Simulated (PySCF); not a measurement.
**One shape, several levels: [CHO2]− (formate(1-))**

Aim: a comparison of 6 runs (HF/3-21G, M06-2X/cc-pVTZ, M06-L/cc-pVTZ, SVWN5/cc-pVTZ, TPSS/cc-pVTZ, wB97X/cc-pVTZ) of [CHO2]− (formate(1-)). Input form: a Python script.

The results are computed with PySCF 2.14.0.

2 further runs of the same task are left out: 2 set aside as unsound or not needed.

## Step 1: The structure to begin with

The species is [CHO2]− (4 atoms), meant as a singlet with charge -1. As SMILES, `O=C[O-]`. The coordinates come from a PBE0-D4/def2-TZVPD relaxation.

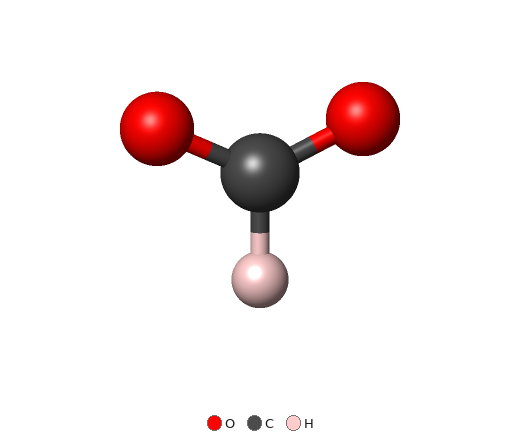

Viewed from a chosen angle; oxygen red, carbon dark grey, hydrogen pink.

## Step 2: The energy at HF/3-21G (run 1)

Input file calc.py:

```python
# formate(1-)
from pyscf import gto, scf

mol = gto.Mole()
mol.atom = [
    ('O', (-1.183780, 0.021190, 0.418310)),
    ('C', (-0.008510, -0.020630, 0.007780)),
    ('O', (0.790720, -0.973690, -0.058790)),
    ('H', (0.401570, 0.973130, -0.367300)),
]
mol.basis = '3-21g'
mol.verbose = 3
mol.max_memory = 1860
mol.spin = 0
mol.charge = -1
mol.build()

myscf = scf.RHF(mol)
myscf.conv_tol = 1e-10
myscf.kernel()
if not myscf.converged:
    myscf = myscf.newton().run(myscf.mo_coeff, myscf.mo_occ)

e_tot = myscf.e_tot
print('Final energy', e_tot)
```

Command:

```console
$ OMP_NUM_THREADS=1 python calc.py
```

The log of the run:

```text
converged SCF energy = -187.104519729708
Final energy -187.1045197297085
```

Wall time 0.6 s (1 thread of Arm Neoverse V2, shared host); peak memory 0.098 GiB.

## Step 3: A single-point energy at M06-2X/cc-pVTZ (run 2)

Input file start.xyz:

```xyz
4
CHO2
O     -1.183780     0.021190     0.418310
C     -0.008510    -0.020630     0.007780
O      0.790720    -0.973690    -0.058790
H      0.401570     0.973130    -0.367300
```

Input file input.py:

```python
# formate(1-)
from pyscf import gto, dft

molecule = gto.Mole()
molecule.atom = 'start.xyz'
molecule.max_memory = 1860
molecule.verbose = 3
molecule.charge = -1
molecule.basis = 'cc-pvtz'
molecule.build()

mf = dft.RKS(molecule)
mf.xc = 'm06-2x'
mf.conv_tol = 1e-10
mf.grids.level = 5
mf.kernel()
if not mf.converged:
    mf = mf.newton().run(mf.mo_coeff, mf.mo_occ)

e_final = mf.e_tot
print('Final energy', e_final)
```

Command:

```console
$ OMP_NUM_THREADS=1 python input.py
```

The log of the run:

```text
converged SCF energy = -189.198615350974
Final energy -189.19861535097363
```

It took 29 s on 1 thread of Arm Neoverse V2, shared host; peak memory 0.57 GiB.

Runs 3 to 5 aren't shown in full; the table further down has their settings and results.

## Step 4: A single-point energy at wB97X/cc-pVTZ (run 6)

Input file calc.py:

```python
# formate(1-)
from pyscf import gto, dft

mol = gto.Mole()
mol.atom = [
    ('O', (-1.183780, 0.021190, 0.418310)),
    ('C', (-0.008510, -0.020630, 0.007780)),
    ('O', (0.790720, -0.973690, -0.058790)),
    ('H', (0.401570, 0.973130, -0.367300)),
]
mol.verbose = 4
mol.max_memory = 1860
mol.charge = -1
mol.basis = 'cc-pvtz'
mol.build()

calc0 = dft.RKS(mol)
calc0.xc = 'wb97x'
calc0.grids.level = 5
calc0.conv_tol = 1e-10
calc0.kernel()
if not calc0.converged:
    calc0 = calc0.newton().run(calc0.mo_coeff, calc0.mo_occ)

e_final = calc0.e_tot
print('E = %.10f Eh' % e_final)
```

Command:

```console
$ OMP_NUM_THREADS=1 python calc.py
```

The log of the run:

```text
PySCF version 2.14.0

[... 75 lines left out ...]
converged SCF energy = -189.217373239677
E = -189.2173732397 Eh
```

Run time: 20 s. Hardware: 1 thread of Arm Neoverse V2, shared host; peak memory 0.52 GiB.

## Step 5: Overview of the runs

| run | level | integration grid | energy (Eh) | HOMO energy (eV) | LUMO energy (eV) | HOMO–LUMO gap (eV) | wall time |
| --- | --- | --- | --- | --- | --- | --- | --- |
| 1 | HF/3-21G | – | -187.104520 | -3.35 | 13.38 | 16.73 | 0.6 s |
| 2 | M06-2X/cc-pVTZ | 5 | -189.198615 | -2.29 | 8.24 | 10.53 | 29 s |
| 3 | M06-L/cc-pVTZ | 5 | -189.235070 | 0.70 | 7.04 | 6.33 | 28 s |
| 4 | SVWN5/cc-pVTZ | 5 | -187.863020 | 0.75 | 6.34 | 5.58 | 9 s |
| 5 | TPSS/cc-pVTZ | 5 | -189.290071 | 0.85 | 6.83 | 5.98 | 28 s |
| 6 | wB97X/cc-pVTZ | 5 | -189.217373 | -3.14 | 9.47 | 12.61 | 20 s |

## Step 6: What came out

| quantity | value |
| --- | --- |
| run 6: total energy | -189.21737 Eh |
| run 6: HOMO energy | -3.14 eV |
| run 6: LUMO energy | 9.47 eV |
| run 6: HOMO–LUMO gap (to an unbound level, set by the basis) | 12.61 eV |

What this shows: The HOMO–LUMO gap runs from 5.58 eV (SVWN5/cc-pVTZ) to 16.73 eV (HF/3-21G). The two ends differ in method and basis. The empty levels of an anion lie above zero and hang on the basis. Totals of different functionals can't be ranked against each other. In runs 3, 4, 5 the HOMO lies above zero, so the outermost electron may be held by the basis alone. All runs together took 1.9 min, the longest 29 s.
